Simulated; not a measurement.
C2H10BNSi: molecular dynamics (part 1 of 3)

- system: C2H10BNSi
- method: RKS B3LYP/def2-SVP

It belongs to a series of runs on one base structure; here: dynamics from the highest image of the converged band. Figures and captions count atoms from 1; the log counts them from 0 in places.

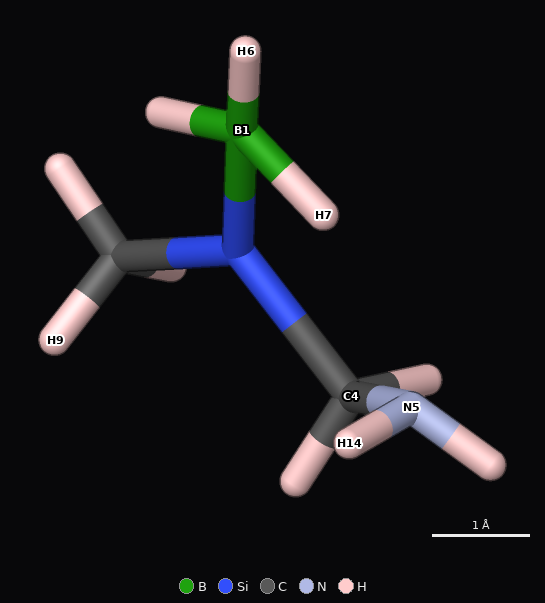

The input geometry (stick view, seen at a tilt; atoms are numbered from 1 in the order of the input).

### Input file
```yaml
crystal:
  periodic: [false, false, false]
  atoms:
    - { symbol: B, position_ang: [0.720083, 1.711105, 0.956694] }
    - { symbol: Si, position_ang: [0.45477, -0.016424, 0.263332] }
    - { symbol: C, position_ang: [1.772911, -1.341468, -0.06227] }
    - { symbol: C, position_ang: [-1.271186, -0.549115, -0.38561] }
    - { symbol: "N", position_ang: [-2.131998, 0.616465, -0.488885] }
    - { symbol: H, position_ang: [0.894671, 2.792309, 1.426842] }
    - { symbol: H, position_ang: [-0.433849, 1.442352, 0.648755] }
    - { symbol: H, position_ang: [1.700818, 0.995624, 0.892236] }
    - { symbol: H, position_ang: [1.922314, -1.490521, -1.144525] }
    - { symbol: H, position_ang: [1.461562, -2.30829, 0.366991] }
    - { symbol: H, position_ang: [2.740893, -1.069384, 0.384645] }
    - { symbol: H, position_ang: [-1.710116, -1.25153, 0.344473] }
    - { symbol: H, position_ang: [-1.127296, -1.132445, -1.320516] }
    - { symbol: H, position_ang: [-1.89868, 1.188216, -1.300061] }
    - { symbol: H, position_ang: [-3.116894, 0.362407, -0.552801] }
basis:
  gaussian: { orbitals: def2-SVP }
hamiltonian:
  xc: b3lyp
md:
  timestep: 0.5
  n_steps: 91
  ensemble: nve
  temperature: 100.0
  initial_velocities: maxwell_boltzmann
  seed: 2856
```

Run on 2 threads of Arm Neoverse V2, 24 GiB of memory available, shared host.

Run as:
```bash
dft run input.yaml --threads 2 --pin off --max-ram 3072MiB --backend cpu --events-out ev --progress --plain --runs-dir out
```

### What the program printed
```
Engine: dft, aarch64-unknown-linux-gnu
Functional definition: B3LYP
  parameter a0 = 0.2
  parameter ax = 0.72
  parameter ac = 0.81
  exchange = (1 - a0 - ax)*slater_x + ax*b88_x + a0*exact_x
  correlation = (1 - ac)*vwn_rpa_c + ac*lyp_c
1375 factors; integrals over basis functions are off by at most 3.8e-4 eV
mean field evaluation 1: about -12260.7157 eV, gradient 6.9e1 eV
mean field evaluation 2: about -12253.5150 eV, gradient 8.5e1 eV
mean field evaluation 4: about -12273.0746 eV, gradient 3.8e0 eV
mean field evaluation 8: about -12273.1255 eV, gradient 8.2e-2 eV
mean field evaluation 16: about -12273.1256 eV, gradient 2.5e-5 eV
mean field -12273.12555732 eV, -451.0290452082 hartree, gradient 2.5e-5 eV, S^2 0.000000; 0 other end points of the search recorded, 0 dependent functions left out
the calculation of the forces begins
reference -12273.12583970 eV, -451.0290555855 hartree; 24, 24 occupied and 100, 100 virtual orbitals, 1375 factors
md step     0: t =     0.00 fs  T =   100.0 K  F+E_penalty+E_count = -12273.12555732 eV  E_kin = 0.168038 eV  conserved = -12272.95751932 eV  (27 SCF iters)
these checks for a lower state are left out or cut short: starts, cluster_reference, orbital_swaps, neighbouring_geometries, increment
1375 factors; integrals over basis functions are off by at most 3.9e-4 eV
mean field -12273.12293628 eV, -451.0289488868 hartree, gradient 1.4e-5 eV, S^2 0.000000; 0 other end points of the search recorded, 0 dependent functions left out
the calculation of the forces begins
reference -12273.12321870 eV, -451.0289592655 hartree; 24, 24 occupied and 100, 100 virtual orbitals, 1375 factors
md step     1: t =     0.50 fs  T =    98.5 K  F+E_penalty+E_count = -12273.12293628 eV  E_kin = 0.165445 eV  conserved = -12272.95749092 eV  (25 SCF iters)
[... from here on the SCF iterations and repeated set-up lines of each step are left out, up to the last step ...]
md step     2: t =     1.00 fs  T =    93.9 K  F+E_penalty+E_count = -12273.11526507 eV  E_kin = 0.157855 eV  conserved = -12272.95741038 eV  (25 SCF iters)
md step     3: t =     1.50 fs  T =    87.2 K  F+E_penalty+E_count = -12273.10382746 eV  E_kin = 0.146532 eV  conserved = -12272.95729513 eV  (25 SCF iters)
md step     4: t =     2.00 fs  T =    79.3 K  F+E_penalty+E_count = -12273.09044997 eV  E_kin = 0.133280 eV  conserved = -12272.95717028 eV  (24 SCF iters)
md step     5: t =     2.50 fs  T =    71.4 K  F+E_penalty+E_count = -12273.07710845 eV  E_kin = 0.120046 eV  conserved = -12272.95706209 eV  (23 SCF iters)
md step     6: t =     3.00 fs  T =    64.6 K  F+E_penalty+E_count = -12273.06551782 eV  E_kin = 0.108527 eV  conserved = -12272.95699102 eV  (24 SCF iters)
md step     7: t =     3.50 fs  T =    59.4 K  F+E_penalty+E_count = -12273.05680293 eV  E_kin = 0.099834 eV  conserved = -12272.95696858 eV  (24 SCF iters)
md step     8: t =     4.00 fs  T =    56.1 K  F+E_penalty+E_count = -12273.05132183 eV  E_kin = 0.094328 eV  conserved = -12272.95699362 eV  (24 SCF iters)
md step     9: t =     4.50 fs  T =    54.5 K  F+E_penalty+E_count = -12273.04868428 eV  E_kin = 0.091631 eV  conserved = -12272.95705328 eV  (23 SCF iters)
md step    10: t =     5.00 fs  T =    54.1 K  F+E_penalty+E_count = -12273.04795431 eV  E_kin = 0.090828 eV  conserved = -12272.95712660 eV  (24 SCF iters)
md step    11: t =     5.50 fs  T =    54.0 K  F+E_penalty+E_count = -12273.04798042 eV  E_kin = 0.090790 eV  conserved = -12272.95719014 eV  (24 SCF iters)
md step    12: t =     6.00 fs  T =    53.9 K  F+E_penalty+E_count = -12273.04776568 eV  E_kin = 0.090542 eV  conserved = -12272.95722398 eV  (25 SCF iters)
md step    13: t =     6.50 fs  T =    53.3 K  F+E_penalty+E_count = -12273.04678065 eV  E_kin = 0.089563 eV  conserved = -12272.95721719 eV  (25 SCF iters)
md step    14: t =     7.00 fs  T =    52.3 K  F+E_penalty+E_count = -12273.04513383 eV  E_kin = 0.087963 eV  conserved = -12272.95717077 eV  (24 SCF iters)
md step    15: t =     7.50 fs  T =    51.4 K  F+E_penalty+E_count = -12273.04355186 eV  E_kin = 0.086453 eV  conserved = -12272.95709862 eV  (25 SCF iters)
md step    16: t =     8.00 fs  T =    51.3 K  F+E_penalty+E_count = -12273.04316694 eV  E_kin = 0.086144 eV  conserved = -12272.95702254 eV  (24 SCF iters)
md step    17: t =     8.50 fs  T =    52.5 K  F+E_penalty+E_count = -12273.04517435 eV  E_kin = 0.088209 eV  conserved = -12272.95696584 eV  (24 SCF iters)
md step    18: t =     9.00 fs  T =    55.7 K  F+E_penalty+E_count = -12273.05046473 eV  E_kin = 0.093518 eV  conserved = -12272.95694657 eV  (24 SCF iters)
md step    19: t =     9.50 fs  T =    60.9 K  F+E_penalty+E_count = -12273.05934829 eV  E_kin = 0.102378 eV  conserved = -12272.95697008 eV  (24 SCF iters)
md step    20: t =    10.00 fs  T =    68.1 K  F+E_penalty+E_count = -12273.07146625 eV  E_kin = 0.114438 eV  conserved = -12272.95702852 eV  (24 SCF iters)
md step    21: t =    10.50 fs  T =    76.7 K  F+E_penalty+E_count = -12273.08590997 eV  E_kin = 0.128806 eV  conserved = -12272.95710379 eV  (25 SCF iters)
md step    22: t =    11.00 fs  T =    85.9 K  F+E_penalty+E_count = -12273.10149981 eV  E_kin = 0.144326 eV  conserved = -12272.95717411 eV  (27 SCF iters)
md step    23: t =    11.50 fs  T =    95.2 K  F+E_penalty+E_count = -12273.11712486 eV  E_kin = 0.159904 eV  conserved = -12272.95722050 eV  (25 SCF iters)
md step    24: t =    12.00 fs  T =   104.0 K  F+E_penalty+E_count = -12273.13204128 eV  E_kin = 0.174810 eV  conserved = -12272.95723164 eV  (24 SCF iters)
md step    25: t =    12.50 fs  T =   112.4 K  F+E_penalty+E_count = -12273.14605603 eV  E_kin = 0.188851 eV  conserved = -12272.95720485 eV  (26 SCF iters)
md step    26: t =    13.00 fs  T =   120.5 K  F+E_penalty+E_count = -12273.15957264 eV  E_kin = 0.202427 eV  conserved = -12272.95714554 eV  (25 SCF iters)
md step    27: t =    13.50 fs  T =   128.8 K  F+E_penalty+E_count = -12273.17351113 eV  E_kin = 0.216446 eV  conserved = -12272.95706467 eV  (30 SCF iters)
md step    28: t =    14.00 fs  T =   138.2 K  F+E_penalty+E_count = -12273.18913878 eV  E_kin = 0.232162 eV  conserved = -12272.95697657 eV  (30 SCF iters)
md step    29: t =    14.50 fs  T =   149.3 K  F+E_penalty+E_count = -12273.20784937 eV  E_kin = 0.250954 eV  conserved = -12272.95689567 eV  (31 SCF iters)
md step    30: t =    15.00 fs  T =   163.1 K  F+E_penalty+E_count = -12273.23093187 eV  E_kin = 0.274095 eV  conserved = -12272.95683671 eV  (29 SCF iters)
md step    31: t =    15.50 fs  T =   180.0 K  F+E_penalty+E_count = -12273.25935279 eV  E_kin = 0.302542 eV  conserved = -12272.95681094 eV  (30 SCF iters)
md step    32: t =    16.00 fs  T =   200.4 K  F+E_penalty+E_count = -12273.29358786 eV  E_kin = 0.336762 eV  conserved = -12272.95682556 eV  (30 SCF iters)
md step    33: t =    16.50 fs  T =   224.1 K  F+E_penalty+E_count = -12273.33352465 eV  E_kin = 0.376643 eV  conserved = -12272.95688203 eV  (29 SCF iters)
md step    34: t =    17.00 fs  T =   250.8 K  F+E_penalty+E_count = -12273.37845504 eV  E_kin = 0.421479 eV  conserved = -12272.95697563 eV  (31 SCF iters)
md step    35: t =    17.50 fs  T =   279.7 K  F+E_penalty+E_count = -12273.42715887 eV  E_kin = 0.470062 eV  conserved = -12272.95709670 eV  (30 SCF iters)
md step    36: t =    18.00 fs  T =   309.9 K  F+E_penalty+E_count = -12273.47805731 eV  E_kin = 0.520824 eV  conserved = -12272.95723323 eV  (30 SCF iters)
md step    37: t =    18.50 fs  T =   340.4 K  F+E_penalty+E_count = -12273.52939507 eV  E_kin = 0.572021 eV  conserved = -12272.95737404 eV  (30 SCF iters)
md step    38: t =    19.00 fs  T =   370.1 K  F+E_penalty+E_count = -12273.57940252 eV  E_kin = 0.621892 eV  conserved = -12272.95751095 eV  (30 SCF iters)
md step    39: t =    19.50 fs  T =   398.0 K  F+E_penalty+E_count = -12273.62640183 eV  E_kin = 0.668762 eV  conserved = -12272.95763996 eV  (30 SCF iters)
md step    40: t =    20.00 fs  T =   423.2 K  F+E_penalty+E_count = -12273.66884611 eV  E_kin = 0.711086 eV  conserved = -12272.95775990 eV  (30 SCF iters)
md step    41: t =    20.50 fs  T =   444.8 K  F+E_penalty+E_count = -12273.70531558 eV  E_kin = 0.747445 eV  conserved = -12272.95787028 eV  (27 SCF iters)
md step    42: t =    21.00 fs  T =   462.1 K  F+E_penalty+E_count = -12273.73451296 eV  E_kin = 0.776545 eV  conserved = -12272.95796755 eV  (29 SCF iters)
md step    43: t =    21.50 fs  T =   474.5 K  F+E_penalty+E_count = -12273.75530519 eV  E_kin = 0.797260 eV  conserved = -12272.95804475 eV  (29 SCF iters)
md step    44: t =    22.00 fs  T =   481.3 K  F+E_penalty+E_count = -12273.76682763 eV  E_kin = 0.808735 eV  conserved = -12272.95809216 eV  (29 SCF iters)
md step    45: t =    22.50 fs  T =   482.4 K  F+E_penalty+E_count = -12273.76863605 eV  E_kin = 0.810536 eV  conserved = -12272.95810024 eV  (29 SCF iters)
md step    46: t =    23.00 fs  T =   477.7 K  F+E_penalty+E_count = -12273.76086280 eV  E_kin = 0.802800 eV  conserved = -12272.95806246 eV  (29 SCF iters)
md step    47: t =    23.50 fs  T =   468.0 K  F+E_penalty+E_count = -12273.74432735 eV  E_kin = 0.786350 eV  conserved = -12272.95797780 eV  (29 SCF iters)
md step    48: t =    24.00 fs  T =   453.9 K  F+E_penalty+E_count = -12273.72055986 eV  E_kin = 0.762708 eV  conserved = -12272.95785208 eV  (29 SCF iters)
md step    49: t =    24.50 fs  T =   436.8 K  F+E_penalty+E_count = -12273.69171819 eV  E_kin = 0.734021 eV  conserved = -12272.95769674 eV  (29 SCF iters)
md step    50: t =    25.00 fs  T =   418.3 K  F+E_penalty+E_count = -12273.66040870 eV  E_kin = 0.702881 eV  conserved = -12272.95752768 eV  (29 SCF iters)
md step    51: t =    25.50 fs  T =   400.0 K  F+E_penalty+E_count = -12273.62943966 eV  E_kin = 0.672078 eV  conserved = -12272.95736190 eV  (29 SCF iters)
md step    52: t =    26.00 fs  T =   383.4 K  F+E_penalty+E_count = -12273.60155267 eV  E_kin = 0.644337 eV  conserved = -12272.95721520 eV  (29 SCF iters)
md step    53: t =    26.50 fs  T =   370.2 K  F+E_penalty+E_count = -12273.57917244 eV  E_kin = 0.622072 eV  conserved = -12272.95710012 eV  (30 SCF iters)
md step    54: t =    27.00 fs  T =   361.3 K  F+E_penalty+E_count = -12273.56420707 eV  E_kin = 0.607182 eV  conserved = -12272.95702512 eV  (30 SCF iters)
md step    55: t =    27.50 fs  T =   357.6 K  F+E_penalty+E_count = -12273.55791584 eV  E_kin = 0.600922 eV  conserved = -12272.95699424 eV  (29 SCF iters)
md step    56: t =    28.00 fs  T =   359.3 K  F+E_penalty+E_count = -12273.56085028 eV  E_kin = 0.603843 eV  conserved = -12272.95700704 eV  (30 SCF iters)
md step    57: t =    28.50 fs  T =   366.5 K  F+E_penalty+E_count = -12273.57286665 eV  E_kin = 0.615807 eV  conserved = -12272.95705945 eV  (29 SCF iters)
md step    58: t =    29.00 fs  T =   378.5 K  F+E_penalty+E_count = -12273.59320241 eV  E_kin = 0.636059 eV  conserved = -12272.95714378 eV  (30 SCF iters)
md step    59: t =    29.50 fs  T =   394.8 K  F+E_penalty+E_count = -12273.62061263 eV  E_kin = 0.663364 eV  conserved = -12272.95724815 eV  (29 SCF iters)
md step    60: t =    30.00 fs  T =   414.3 K  F+E_penalty+E_count = -12273.65356651 eV  E_kin = 0.696210 eV  conserved = -12272.95735603 eV  (27 SCF iters)
md step    61: t =    30.50 fs  T =   436.2 K  F+E_penalty+E_count = -12273.69050578 eV  E_kin = 0.733059 eV  conserved = -12272.95744700 eV  (29 SCF iters)
md step    62: t =    31.00 fs  T =   459.8 K  F+E_penalty+E_count = -12273.73015478 eV  E_kin = 0.772656 eV  conserved = -12272.95749843 eV  (29 SCF iters)
md step    63: t =    31.50 fs  T =   484.6 K  F+E_penalty+E_count = -12273.77184302 eV  E_kin = 0.814351 eV  conserved = -12272.95749233 eV  (29 SCF iters)
md step    64: t =    32.00 fs  T =   510.8 K  F+E_penalty+E_count = -12273.81573473 eV  E_kin = 0.858307 eV  conserved = -12272.95742748 eV  (29 SCF iters)
md step    65: t =    32.50 fs  T =   538.8 K  F+E_penalty+E_count = -12273.86279216 eV  E_kin = 0.905458 eV  conserved = -12272.95733395 eV  (29 SCF iters)
md step    66: t =    33.00 fs  T =   569.5 K  F+E_penalty+E_count = -12273.91429693 eV  E_kin = 0.957024 eV  conserved = -12272.95727342 eV  (29 SCF iters)
md step    67: t =    33.50 fs  T =   603.2 K  F+E_penalty+E_count = -12273.97094416 eV  E_kin = 1.013628 eV  conserved = -12272.95731599 eV  (29 SCF iters)
md step    68: t =    34.00 fs  T =   639.3 K  F+E_penalty+E_count = -12274.03183619 eV  E_kin = 1.074331 eV  conserved = -12272.95750556 eV  (28 SCF iters)
md step    69: t =    34.50 fs  T =   676.1 K  F+E_penalty+E_count = -12274.09386957 eV  E_kin = 1.136035 eV  conserved = -12272.95783448 eV  (28 SCF iters)
md step    70: t =    35.00 fs  T =   710.3 K  F+E_penalty+E_count = -12274.15189382 eV  E_kin = 1.193655 eV  conserved = -12272.95823872 eV  (29 SCF iters)
md step    71: t =    35.50 fs  T =   738.6 K  F+E_penalty+E_count = -12274.19970532 eV  E_kin = 1.241087 eV  conserved = -12272.95861862 eV  (29 SCF iters)
md step    72: t =    36.00 fs  T =   757.4 K  F+E_penalty+E_count = -12274.23154733 eV  E_kin = 1.272668 eV  conserved = -12272.95887944 eV  (29 SCF iters)
md step    73: t =    36.50 fs  T =   764.4 K  F+E_penalty+E_count = -12274.24352972 eV  E_kin = 1.284564 eV  conserved = -12272.95896547 eV  (29 SCF iters)
md step    74: t =    37.00 fs  T =   759.1 K  F+E_penalty+E_count = -12274.23446579 eV  E_kin = 1.275594 eV  conserved = -12272.95887198 eV  (29 SCF iters)
md step    75: t =    37.50 fs  T =   742.3 K  F+E_penalty+E_count = -12274.20594703 eV  E_kin = 1.247313 eV  conserved = -12272.95863451 eV  (29 SCF iters)
md step    76: t =    38.00 fs  T =   716.2 K  F+E_penalty+E_count = -12274.16180460 eV  E_kin = 1.203496 eV  conserved = -12272.95830864 eV  (29 SCF iters)
md step    77: t =    38.50 fs  T =   684.0 K  F+E_penalty+E_count = -12274.10726236 eV  E_kin = 1.149312 eV  conserved = -12272.95795036 eV  (29 SCF iters)
md step    78: t =    39.00 fs  T =   648.9 K  F+E_penalty+E_count = -12274.04806969 eV  E_kin = 1.090465 eV  conserved = -12272.95760426 eV  (29 SCF iters)
md step    79: t =    39.50 fs  T =   614.4 K  F+E_penalty+E_count = -12273.98979065 eV  E_kin = 1.032490 eV  conserved = -12272.95730083 eV  (27 SCF iters)
md step    80: t =    40.00 fs  T =   583.3 K  F+E_penalty+E_count = -12273.93730472 eV  E_kin = 0.980246 eV  conserved = -12272.95705827 eV  (29 SCF iters)
md step    81: t =    40.50 fs  T =   558.0 K  F+E_penalty+E_count = -12273.89449564 eV  E_kin = 0.937608 eV  conserved = -12272.95688720 eV  (29 SCF iters)
md step    82: t =    41.00 fs  T =   539.9 K  F+E_penalty+E_count = -12273.86406559 eV  E_kin = 0.907271 eV  conserved = -12272.95679472 eV  (29 SCF iters)
md step    83: t =    41.50 fs  T =   530.0 K  F+E_penalty+E_count = -12273.84741304 eV  E_kin = 0.890626 eV  conserved = -12272.95678744 eV  (29 SCF iters)
md step    84: t =    42.00 fs  T =   528.3 K  F+E_penalty+E_count = -12273.84453364 eV  E_kin = 0.887662 eV  conserved = -12272.95687138 eV  (29 SCF iters)
md step    85: t =    42.50 fs  T =   533.7 K  F+E_penalty+E_count = -12273.85394411 eV  E_kin = 0.896895 eV  conserved = -12272.95704944 eV  (29 SCF iters)
md step    86: t =    43.00 fs  T =   544.7 K  F+E_penalty+E_count = -12273.87267261 eV  E_kin = 0.915357 eV  conserved = -12272.95731521 eV  (29 SCF iters)
md step    87: t =    43.50 fs  T =   558.7 K  F+E_penalty+E_count = -12273.89640494 eV  E_kin = 0.938759 eV  conserved = -12272.95764571 eV  (29 SCF iters)
md step    88: t =    44.00 fs  T =   572.4 K  F+E_penalty+E_count = -12273.91989468 eV  E_kin = 0.961901 eV  conserved = -12272.95799402 eV  (29 SCF iters)
md step    89: t =    44.50 fs  T =   582.9 K  F+E_penalty+E_count = -12273.93773242 eV  E_kin = 0.979445 eV  conserved = -12272.95828786 eV  (29 SCF iters)
md step    90: t =    45.00 fs  T =   587.4 K  F+E_penalty+E_count = -12273.94548637 eV  E_kin = 0.987049 eV  conserved = -12272.95843784 eV  (29 SCF iters)
these checks for a lower state are left out or cut short: starts, cluster_reference, orbital_swaps, neighbouring_geometries, increment
1375 factors; integrals over basis functions are off by at most 4.4e-4 eV
mean field -12273.94107063 eV, -451.0590147696 hartree, gradient 1.4e-5 eV, S^2 0.000000; 0 other end points of the search recorded, 0 dependent functions left out
the calculation of the forces begins
reference -12273.94136542 eV, -451.0590256031 hartree; 24, 24 occupied and 100, 100 virtual orbitals, 1375 factors
1375 factors; integrals over basis functions are off by at most 4.4e-4 eV
mean field evaluation 704: about -12235.9428 eV, gradient 1.1e2 eV
mean field -12273.94107063 eV, -451.0590147696 hartree, gradient 1.4e-5 eV, S^2 0.000000; 1 other end points of the search recorded, 0 dependent functions left out
the calculation of the forces begins
reference -12273.94136542 eV, -451.0590256031 hartree; 24, 24 occupied and 100, 100 virtual orbitals, 1375 factors
md step    91: t =    45.50 fs  T =   584.8 K  F+E_penalty+E_count = -12273.94107063 eV  E_kin = 0.982711 eV  conserved = -12272.95835964 eV  (30 SCF iters)
```

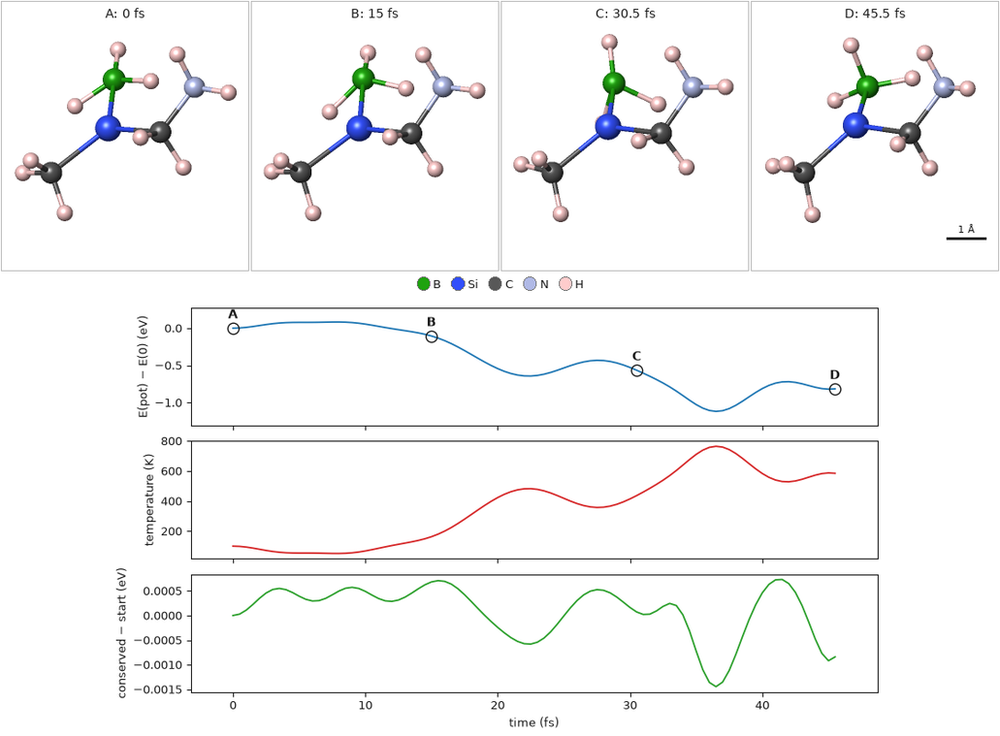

Frames of the molecular dynamics (ball-and-stick, seen at a tilt) above the curves, on which the letters mark them. The trajectory kept here has 92 frames over 45.5 fs. The temperature starts at 100 K, ranges from 51 to 764 K and averages 539 K over the second half. The potential energy ends 0.816 eV below its first value. The conserved quantity stays within 0.0022 eV. After an unweighted best fit of the last frame on the first, the root-mean-square displacement is 0.52 Å, and H6 has moved furthest (1.25 Å).

Cost: the B3LYP/def2-SVP dynamics run behind this (15 atoms in its input) took 4.7 min of wall time on 2 threads of Arm Neoverse V2. The machine was shared with other jobs. The program was a development build.
